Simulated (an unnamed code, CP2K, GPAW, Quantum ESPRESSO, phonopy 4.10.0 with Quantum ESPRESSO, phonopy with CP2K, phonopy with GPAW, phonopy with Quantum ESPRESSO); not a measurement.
# SiBi (Fm-3m once relaxed): modes at Γ in several programs

Aim: the zone-centre modes of SiBi (Fm-3m once relaxed) from the forces on displaced atoms, in more than one program.

Program: Quantum ESPRESSO 7.5. Level of theory: DFT LDA, scalar-relativistic, plane waves, JTH PAW pseudopotentials (first level). Results are calculated unless marked as measured.

The structure was built from a prototype and need not be the compound's stable phase.

## (1) The starting structure

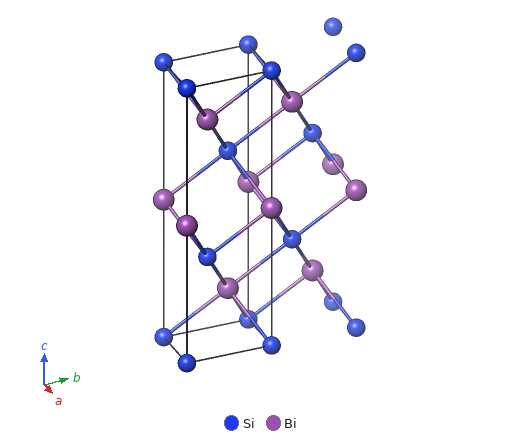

Start, viewed slightly off an axis; silicon blue, bismuth purple. 1×2×1 cells are drawn. This picture shows the conventional cell, with its axes. Bonds to atoms that aren't drawn are left out. Some periodic images of atoms are drawn too.

## (2) A first look

A cheap run with smearing and empty bands tells whether the crystal has a gap, which sets the smearing width and the k meshes later on.

This step: DFT LDA, scalar-relativistic, plane waves, PAW; PAW set soft_1 (unnamed code).

File input.yaml:

```yaml
crystal:
  lattice:
    - [2.06735, 1.19358, 3.43091]
    - [-2.06735, 1.19358, 3.43091]
    - [0.0, -2.38717, 3.43091]
  atoms:
    - { symbol: Si, position: [0.0, 0.0, 0.0] }
    - { symbol: Bi, position: [0.5, 0.5, 0.5] }
kpoints:
  mp_grid: { grid: [6, 6, 6] }
hamiltonian:
  xc: lda
  pseudopotentials: { kind: paw, paw: { folder: soft_1 }, xc_functional: pbe }
scf:
  occupations: { method: gaussian, width: 0.1 }
output:
  forces: true
  stress: true
  eigenvalues: true
```

Run with:

```console
$ dft run input.yaml --threads 4 --pin off --max-ram 9216MiB --backend cpu --events-out ev --progress --plain --runs-dir out
```

Numbers of over 12 decimals in the logs are rounded to 6 here.

What it wrote:

```text
Engine: dft, aarch64-unknown-linux-gnu
Pseudopotentials: kind: paw
Pseudopotential: Si, paw, valence charge 4, recommended cutoff 420 eV (normal), soft_1/Si.paw
Pseudopotential: Bi, paw, valence charge 15, recommended cutoff 420 eV (normal), soft_1/Bi.paw
Functional definition: SPW92
  exchange = slater_x
  correlation = pw_c
Crystal: 2 atoms, lattice volume = 50.796 Å³
Basis set: ecut = 420 eV, 959 PW (Γ)
Bands: 14, of which v1, the nominal top of the filled ones, is band 10 counted from 1 (9 counted from 0)
Symmetry: 12 space group operations
Space group: R-3m (ITA 166), of the structure as read, at distance tolerance 3.7e-5 Å
k-points: 32 of 216
Non-local potential: Si, projectors of the file, l = 0: 2, l = 1: 2, l = 2: 1
Non-local potential: Bi, projectors of the file, l = 0: 2, l = 1: 2, l = 2: 2, l = 3: 1
PAW form: soft (Blöchl's): semilocal exchange-correlation on the pseudo side does not see the compensation charge
[...]
E_ewald      = -1513.364985
  E_core_change = 0.079510  (= ΣΔE_core)
  E_smearing   = -0.003344  (= −TS)
  E_closure    = 0.000000  (closes the sum)
  Σ components = -12695.707357   (vs F -12695.707357, Δ=0.00e0)
--- Forces (eV/Å), atoms counted from 1 ---
  atom   1  Si     0.00000000     0.00000000    -0.00000000
  atom   2  Bi    -0.00000000    -0.00000000     0.00000000
  max |Σ_I F_I| component: 3.33e-29 eV/Å
--- Stress (GPa, compression-positive) ---
       -3.617206      -0.000000      -0.000000
       -0.000000      -3.617206       0.000001
       -0.000000       0.000001      -4.732132
  P = ⅓ Tr σ = -3.9888 GPa (-39.888 kbar)
--- Band table (eV; the first three rows and the last of 32) ---
  k-point 0: bands = [... 6 lower, 6.2399, 8.5628, 8.7746, 8.7746, 14.0159, 14.0159, 14.0879, 14.7404]
  k-point 1: bands = [... 6 lower, 4.6814, 8.6350, 8.8039, 9.5102, 12.6781, 12.6882, 12.9153, 14.9818]
  k-point 2: bands = [... 6 lower, 2.3671, 8.8974, 9.0246, 10.0202, 10.9538, 10.9891, 11.4884, 16.5350]
  k-point 31: bands = [... 6 lower, 1.0085, 9.5335, 9.5335, 10.0769, 10.0769, 10.5612, 10.7864, 18.6333]
[key lines of the parts left out:]
SCF converged after 6 iterations
Free energy (F): -12695.707357 eV
Fermi energy:    9.236689 eV
```

The job ended after 0.52 s (4 threads of Arm Neoverse V1, shared host; peak memory 0.29 GiB).

Worked out from the results:

| Quantity | Value |
| --- | --- |
| pressure | -3.989 GPa |
| volume per atom | 25.40 Å³ |
| gap on the k-mesh | 0 eV |

No gap opens on this mesh, so smearing is kept; the start stands at -4.0 GPa.

## (3) The level's own cell, Quantum ESPRESSO LDA

A level has its own equilibrium cell, which is sought here; levels that aren't relaxed below take the first one's cell. Plane waves with JTH PAW potentials: the basis doesn't move with the atoms and converges with the cutoff.

This step: DFT LDA, scalar-relativistic, plane waves, JTH PAW pseudopotentials (Quantum ESPRESSO 7.5).

File relax.py:

```python
import os
import numpy as np
from ase.io import read, write
from ase.calculators.espresso import Espresso, EspressoProfile
from ase.constraints import FixSymmetry
from ase.optimize import BFGS
from ase.filters import FrechetCellFilter

def calculator(label):
    return Espresso(profile=EspressoProfile(command='mpirun -n 4 pw.x -nk 4', pseudo_dir=os.path.abspath('pseudo')), directory=label,
                    pseudopotentials={'Si': 'Si.upf', 'Bi': 'Bi.upf'}, kpts=(12, 12, 12),
                    input_data=dict(ecutwfc=54.0, ecutrho=270.0, occupations='smearing', smearing='fd', degauss=0.00735, conv_thr=1e-10,
                                    mixing_beta=0.7, electron_maxstep=200, tprnfor=True, tstress=True))

atoms = read('POSCAR')
atoms.set_constraint(FixSymmetry(atoms, symprec=1e-3))
atoms.calc = calculator('relax')
opt = BFGS(FrechetCellFilter(atoms), trajectory='relax.traj')
if not opt.run(fmax=0.002, steps=80):
    raise RuntimeError('relaxation not converged')
print('cell', atoms.cell.cellpar().round(4), 'volume per atom', round(atoms.get_volume() / len(atoms), 4))
```

File POSCAR:

```
Si Bi
 1.0000000000000000
     2.0673499999999998    1.1935800000000001    3.4309099999999999
    -2.0673499999999998    1.1935800000000001    3.4309099999999999
     0.0000000000000000   -2.3871699999999998    3.4309099999999999
 Si  Bi 
   1   1
Direct
  0.0000000000000000 -0.0000000000000000 -0.0000000000000000
  0.5000000000000000  0.5000000000000000  0.4999999999999999
```

Run with:

```console
$ python relax.py
```

What it wrote:

```text
[clock times left out]
Step          Energy          fmax
BFGS:    0   -12628.419820        0.686332
BFGS:    1   -12628.433818        0.559342
BFGS:    2   -12628.454333        0.068586
BFGS:    3   -12628.455063        0.040751
BFGS:    4   -12628.455108        0.039595
BFGS:    5   -12628.455581        0.009411
BFGS:    6   -12628.455522        0.000416
cell [ 4.0693  4.0693  4.0693 59.9981 59.9981 59.9981] volume per atom 23.8233
```

Relaxation path:

```csv
step,energy less that of the first step (eV),volume (Å³)
1,0.0000,50.80
2,-0.0140,50.12
3,-0.0345,47.43
4,-0.0352,47.65
5,-0.0353,47.65
6,-0.0358,47.68
7,-0.0357,47.65
```

```csv
cell as run,before,after,change
a (Å),4.180,4.069,-2.6 %
b (Å),4.180,4.069,-2.6 %
c (Å),4.180,4.069,-2.6 %
α (°),59.29,60.00,+1.2 %
β (°),59.29,60.00,+1.2 %
γ (°),59.29,60.00,+1.2 %
volume (Å³/atom),25.40,23.82,-6.2 %
```

The relaxed structure:

```
CELL_PARAMETERS angstrom
2.03460 1.17468 3.32263
-2.03460 1.17468 3.32263
0.00000 -2.34936 3.32263
ATOMIC_POSITIONS crystal
Si 0.00000 0.00000 0.00000
Bi 0.50000 0.50000 0.50000
```

Numbers from this step:

| Property | Result |
| --- | --- |
| volume per atom | 23.82 Å³ |

The symmetry went from R-3m to Fm-3m, so the modes below belong to that structure, in the cell as given. The cutoff is raised for this step, since the stress converges more slowly than the forces and a low one would shrink the cell.

## (4) Displaced cells, Quantum ESPRESSO LDA (own cell)

At the zone centre all cells move alike, so single atoms of the unit cell are moved, by 0.02 Å along the few directions that symmetry leaves unlike.

File forces.py:

```python
import os
import numpy as np
from ase.io import read, write
from ase.calculators.espresso import Espresso, EspressoProfile
from glob import glob

def calculator(label):
    return Espresso(profile=EspressoProfile(command='mpirun -n 4 pw.x -nk 4', pseudo_dir=os.path.abspath('pseudo')), directory=label,
                    pseudopotentials={'Si': 'Si.upf', 'Bi': 'Bi.upf'}, kpts=(12, 12, 12),
                    input_data=dict(ecutwfc=40.0, ecutrho=200.0, occupations='smearing', smearing='fd', degauss=0.00735, conv_thr=1e-10,
                                    mixing_beta=0.7, electron_maxstep=200, tprnfor=True, tstress=False))

forces = []
for name in sorted(glob('POSCAR-*')):
    atoms = read(name, format='vasp')
    atoms.calc = calculator(name.replace('POSCAR', 'disp'))
    forces.append(atoms.get_forces())
    print(name, 'energy', round(atoms.get_potential_energy(), 6), 'eV  largest force', round(float(abs(forces[-1]).max()), 5), 'eV/A', flush=True)
np.save('forces.npy', np.array(forces))
```

File POSCAR:

```
Si Bi
 1.0000000000000000
     2.0346307729933661    1.1746946244892154    3.3225381391988402
    -2.0346307729933653    1.1746946244892158    3.3225381391988398
     0.0000000000000000   -2.3493892489784334    3.3225381391988407
 Si  Bi 
   1   1
Direct
  0.0000000000000000 -0.0000000000000000 -0.0000000000000000
  0.4999999999999998  0.5000000000000001  0.4999999999999999
```

File displace.py:

```python
import phonopy
from phonopy.interface.calculator import read_crystal_structure, write_supercells_with_displacements

cell, info = read_crystal_structure('POSCAR', interface_mode='vasp')
ph = phonopy.Phonopy(cell, supercell_matrix=[1, 1, 1], primitive_matrix='P')
ph.generate_displacements(distance=0.02)
write_supercells_with_displacements('vasp', ph.supercell, ph.supercells_with_displacements)
ph.save('phonopy_disp.yaml')
print(len(ph.supercells_with_displacements), 'displaced supercells of', len(ph.supercell), 'atoms')
```

Run with:

```console
$ python displace.py
$ python forces.py
```

What it wrote:

```text
POSCAR-001 energy -12628.429786 eV  largest force 0.02843 eV/A
POSCAR-002 energy -12628.429786 eV  largest force 0.02836 eV/A
```

The largest force component is 0.028 eV/Å. The forces are taken at 40 Ry, well under the cutoff of the relaxation, so they carry a larger basis error.

## (5) Force constants by phonopy, Quantum ESPRESSO LDA (own cell)

Forces over shifts give the constants, symmetry fills in the rest, and the drift of the forces is removed so that the acoustic modes vanish at Γ.

File phonons.py:

```python
import numpy as np
import phonopy

ph = phonopy.load('phonopy_disp.yaml', produce_fc=False, is_nac=False)
f = np.load('forces.npy')
ph.forces = f - f.mean(axis=1, keepdims=True)
ph.produce_force_constants()
ph.symmetrize_force_constants()
ph.run_qpoints([[0, 0, 0]])
print('THz', np.round(ph.qpoints.frequencies[0], 3))
ph.set_irreps([0, 0, 0], degeneracy_tolerance=0.05)
ph.show_irreps()
```

Run with:

```console
$ python phonons.py
```

What it wrote:

```text
THz [-0.    -0.     0.     4.143  4.143  4.143]

-------------------------------
  Irreducible representations
-------------------------------
q-point: [0. 0. 0.]
Point group: m-3m
Point group at q-point: m-3m

Original rotation matrices:

     1         2         3         4         5         6
 --------  --------  --------  --------  --------  --------
  1  0  0  -1  0  0   0 -1  0   0  1  0   0  0  1   0  0 -1
  0  1  0   0 -1  0   0  0 -1   0  0  1  -1 -1 -1   1  1  1
  0  0  1   0  0 -1   1  1  1  -1 -1 -1   1  0  0  -1  0  0

     7         8         9        10        11        12
 --------  --------  --------  --------  --------  --------
  1  1  1  -1 -1 -1  -1 -1 -1   1  1  1  -1  0  0   1  0  0
 -1  0  0   1  0  0   0  0  1   0  0 -1   1  1  1  -1 -1 -1
  0 -1  0   0  1  0   0  1  0   0 -1  0   0  0 -1   0  0  1

    13        14        15        16        17        18
 --------  --------  --------  --------  --------  --------
  0  1  0   0 -1  0   0  0 -1   0  0  1   1  0  0  -1  0  0
  1  0  0  -1  0  0   0 -1  0   0  1  0  -1 -1 -1   1  1  1
 -1 -1 -1   1  1  1  -1  0  0   1  0  0   0  1  0   0 -1  0

    19        20        21        22        23        24
 --------  --------  --------  --------  --------  --------
  0 -1  0   0  1  0   0  0  1   0  0 -1   1  1  1  -1 -1 -1
 -1  0  0   1  0  0   0  1  0   0 -1  0   0  0 -1   0  0  1
  0  0 -1   0  0  1  -1 -1 -1   1  1  1  -1  0  0   1  0  0

    25        26        27        28        29        30
 --------  --------  --------  --------  --------  --------
 -1 -1 -1   1  1  1  -1  0  0   1  0  0   0  1  0   0 -1  0
  1  0  0  -1  0  0   0 -1  0   0  1  0   0  0  1   0  0 -1
  0  0  1   0  0 -1   1  1  1  -1 -1 -1   1  0  0  -1  0  0

    31        32        33        34        35        36
 --------  --------  --------  --------  --------  --------
  0  0 -1   0  0  1   1  0  0  -1  0  0   0 -1  0   0  1  0
[...]
37        38        39        40        41        42
 --------  --------  --------  --------  --------  --------
[...]
43        44        45        46        47        48
 --------  --------  --------  --------  --------  --------
[...]
Transformation matrix:

 0.000 -0.500 -0.500
 0.500  0.500 -0.000
 0.500  0.000  0.500

Rotation matrices after transformation matrix:

     E         i        C4        S4       C4^2       sgh
 --------  --------  --------  --------  --------  --------
[...]
C4        S4       C4^2       sgh       C2        sgd
 --------  --------  --------  --------  --------  --------
[...]
C4^2       sgh       C2        sgd       C3        S6
 --------  --------  --------  --------  --------  --------
[...]
C2        sgd       C3        S6        C4        S4
 --------  --------  --------  --------  --------  --------
[...]
C3        S6        C2        sgd       C3        S6
 --------  --------  --------  --------  --------  --------
[...]
C4        S4        C3        S6        C4        S4
 --------  --------  --------  --------  --------  --------
[...]
0  1  0   0 -1  0   0  0  1   0  0 -1   0  0  1   0  0 -1
  1  0  0  -1  0  0   1  0  0  -1  0  0   0 -1  0   0  1  0

    C3        S6        C2        sgd       C3        S6
 --------  --------  --------  --------  --------  --------
  0 -1  0   0  1  0  -1  0  0   1  0  0   0 -1  0   0  1  0
  0  0  1   0  0 -1   0  0  1   0  0 -1   0  0 -1   0  0  1
 -1  0  0   1  0  0   0  1  0   0 -1  0   1  0  0  -1  0  0

    C2        sgd       C3        S6        C4        S4
 --------  --------  --------  --------  --------  --------
 -1  0  0   1  0  0   0  1  0   0 -1  0   1  0  0  -1  0  0
  0  0 -1   0  0  1   0  0 -1   0  0  1   0  0 -1   0  0  1
  0 -1  0   0  1  0  -1  0  0   1  0  0   0  1  0   0 -1  0

Character table:

  1 (  -0.000): T1u
    ( 3,   0.0) ( 3, 180.0) ( 1,   0.0) ( 1, 180.0) ( 1, 180.0) ( 1,   0.0)
    ( 1,   0.0) ( 1, 180.0) ( 1, 180.0) ( 1,   0.0) ( 1, 180.0) ( 1,   0.0)
    ( 1, 180.0) ( 1,   0.0) ( 1, 180.0) ( 1,   0.0) ( 0,   0.0) ( 0,   0.0)
    ( 1, 180.0) ( 1,   0.0) ( 0,   0.0) ( 0,   0.0) ( 1,   0.0) ( 1, 180.0)
    ( 0,   0.0) ( 0,   0.0) ( 1, 180.0) ( 1,   0.0) ( 0,   0.0) ( 0,   0.0)
    ( 1,   0.0) ( 1, 180.0) ( 0,   0.0) ( 0,   0.0) ( 1,   0.0) ( 1, 180.0)
    ( 0,   0.0) ( 0,   0.0) ( 1, 180.0) ( 1,   0.0) ( 0,   0.0) ( 0,   0.0)
    ( 1, 180.0) ( 1,   0.0) ( 0,   0.0) ( 0,   0.0) ( 1,   0.0) ( 1, 180.0)

  4 (   4.143): T1u
    ( 3,   0.0) ( 3, 180.0) ( 1,   0.0) ( 1, 180.0) ( 1, 180.0) ( 1,   0.0)
    ( 1,   0.0) ( 1, 180.0) ( 1, 180.0) ( 1,   0.0) ( 1, 180.0) ( 1,   0.0)
    ( 1, 180.0) ( 1,   0.0) ( 1, 180.0) ( 1,   0.0) ( 0,   0.0) ( 0,   0.0)
    ( 1, 180.0) ( 1,   0.0) ( 0,   0.0) ( 0,   0.0) ( 1,   0.0) ( 1, 180.0)
    ( 0,   0.0) ( 0,   0.0) ( 1, 180.0) ( 1,   0.0) ( 0,   0.0) ( 0,   0.0)
    ( 1,   0.0) ( 1, 180.0) ( 0,   0.0) ( 0,   0.0) ( 1,   0.0) ( 1, 180.0)
    ( 0,   0.0) ( 0,   0.0) ( 1, 180.0) ( 1,   0.0) ( 0,   0.0) ( 0,   0.0)
    ( 1, 180.0) ( 1,   0.0) ( 0,   0.0) ( 0,   0.0) ( 1,   0.0) ( 1, 180.0)
```

Numbers from this step:

```
highest optical zone-centre mode (no LO-TO term) : 138.2 cm⁻¹
lowest optical zone-centre mode                  : 138.2 cm⁻¹
```

No LO-TO term; unit eigenvectors of the mass-weighted matrix. Modes at Γ, with each element's share of the kinetic energy:

```csv
mode,frequency (cm⁻¹),symmetry,Si %,Bi %
1,0.0,T1u,12,88
2,0.0,T1u,12,88
3,0.0,T1u,12,88
4,138.2,T1u,88,12
5,138.2,T1u,88,12
6,138.2,T1u,88,12
```

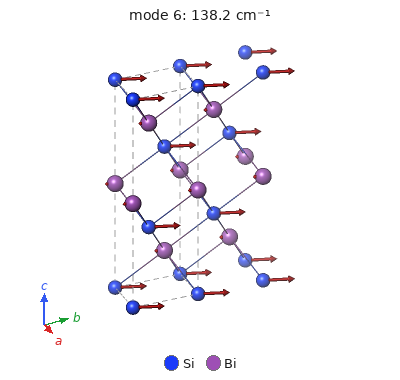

Displacement patterns of mode 6 at Γ; arrows are exaggerated. Bonds to atoms that aren't drawn are left out. 1×2×1 conventional cells are drawn. Some periodic images of atoms are drawn too.

The lowest optical mode at Γ lies at 138 cm⁻¹.

## (6) Displaced cells, GPAW LDA

Plane waves don't move with the atoms and converge with the cutoff; the PAW setups add fixed atomic parts.

This step: DFT LDA, scalar-relativistic, plane waves, GPAW PAW setups (GPAW 26.7.0).

File forces.py:

```python
import os
import numpy as np
from ase.io import read, write
from gpaw import GPAW, PW, FermiDirac
from glob import glob
from ase.parallel import parprint, world

def calculator(label):
    return GPAW(mode=PW(600), xc='LDA', kpts={'size': (12, 12, 12), 'gamma': True}, occupations=FermiDirac(0.1),
                convergence={'forces': 1e-4, 'density': 1e-7}, maxiter=200, txt=label + '.txt')

forces = []
for name in sorted(glob('POSCAR-*')):
    atoms = read(name, format='vasp')
    atoms.calc = calculator(name.replace('POSCAR', 'disp'))
    forces.append(atoms.get_forces())
    parprint(name, 'energy', round(atoms.get_potential_energy(), 6), 'eV  largest force', round(float(abs(forces[-1]).max()), 5), 'eV/A', flush=True)
if world.rank == 0:
    np.save('forces.npy', np.array(forces))
```

POSCAR is that of step 4.

displace.py is that of step 4.

Run with:

```console
$ python displace.py
$ mpirun -n 4 gpaw python forces.py
```

What it wrote:

```text
POSCAR-001 energy -10.616155 eV  largest force 0.02736 eV/A
POSCAR-002 energy -10.616155 eV  largest force 0.02736 eV/A
```

Worked out from the results:

* net force left over, by displaced cell: 0, 0 eV/Å

The largest force component is 0.027 eV/Å.

(Continued in part 2 of 2.)

[Host names and launcher messages were left out of these logs when they were recorded.]

[Logs are printed without paths, hosts, clocks, repeated set-up lines and the standing remarks that a program may print on its own settings, such as how far it seeks lower states.]

[Hosts, paths, dates, database ids (printed as entryN), source tags and the programs' standing remarks are cut or masked in the printed files.]
